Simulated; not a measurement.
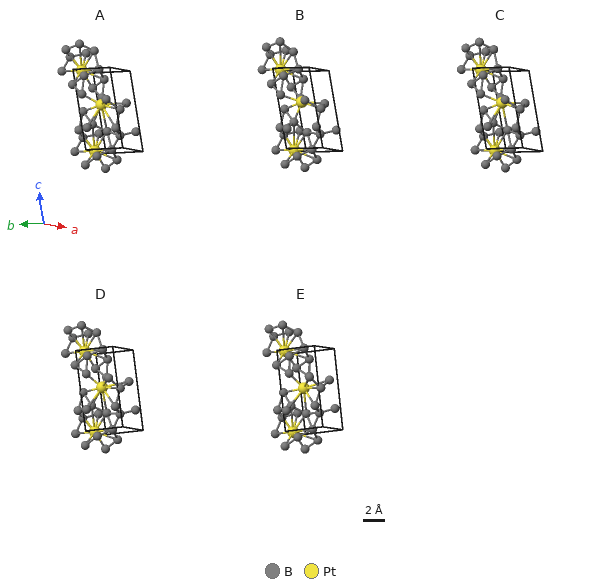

5 geometries from one relaxation of a crystal of B₅Pt (a generated structure, set up in P1) (coarse preliminary run), in shuffled order. A ball-and-stick model of the cell of the calculation, seen from a free direction.

These are results of an electronic-structure code, DFT PBE, scalar-relativistic, plane waves, PAW, not measurements. Set-up: plane-wave cutoff 420 eV; k-point mesh 6 × 4 × 2; occupations gaussian; smearing width 0.1 eV; no spin polarisation; cell and atoms relaxed; force threshold 0.04 eV/Å; at most 70 steps.

**Put them in the order of the run, from the start to the converged end.**

E, D, A, C, B. They are steps 0, 4, 6, 7, 15, at +83.2 meV per atom, +59.3 meV per atom, +42.3 meV per atom, +29.7 meV per atom relative to the last. After 13 accepted moves (15 points after the start) the energy has fallen by 83.2 meV per atom. Largest force component: 1.2 eV/Å at the start, 0.024 eV/Å at the end. Pressure: −3.12 GPa at the start and 0.07 GPa at the end. The line search rejected the trial step at point 9 of the run. At 1 point the geometry stayed and the basis and grid were re-selected for the new cell (energy shift of 0.2 meV per atom at most each time). A B atom moves most relative to the cell: 0.71 Å roughly along [−1 3 −1]. By element the largest moves are B 0.71 Å, Pt 0.58 Å. Cell: a 2.943 → 2.927 Å (−0.5 %), b 4.881 → 4.757 Å (−2.5 %), c 7.967 → 7.983 Å (+0.2 %), α 90.3° → 81.7°, β 99.0° → 100.6°. Volume −4.4 %. Some distances before and after: B–B 2.968 → 2.029 Å, B–B 2.823 → 2.030 Å, B–Pt 2.473 → 3.265 Å, B–Pt 2.853 → 3.615 Å. New bonds form: B–B (2.20 → 1.64 Å). Among the angles between lasting bonds that change: B–Pt–B 113.6° → 165.4°, B–B–Pt 110.5° → 152.5°, B–Pt–B 142.8° → 107.4°. The space group (tolerance 0.01 Å) goes from P1 (No. 1) to Cm (No. 8).

Limits of the set-up: the k-point mesh is coarse for a cell with partly filled bands.

The PBE cell relaxation behind this (12 atoms in its input) took 3 min (wall time) on one thread of Arm Neoverse V2, with a peak memory of 0.46 GiB. The command was `dft run input.yaml --threads 1 --pin off --max-ram 2560MiB --backend cpu --events-out ev --progress --plain --runs-dir out`. The host was shared, so the time is rough. The program was a development build.
